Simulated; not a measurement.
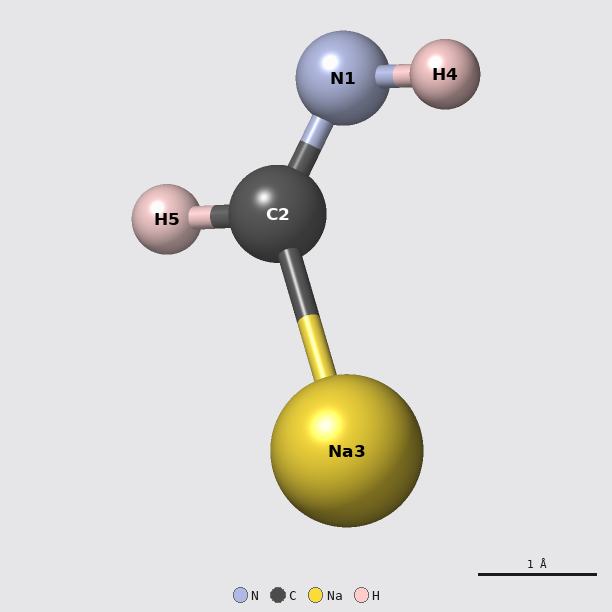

The atoms are numbered. The geometry was computed by an optimisation with PBE-D4/def2-SVP. No frequency run is at hand to confirm it as a minimum.

Which atoms are bonded, and how long are the bonds?

```
  bond  length (Å)
 N1–C2       1.283
 N1–H4       1.038
C2–Na3       2.384
 C2–H5       1.126
```

Cost: the run behind this (5 atoms in its input) needed 6.5 s of wall time on 2 threads of Arm Neoverse V2. The host was shared, so the time is rough. The program was a development build.
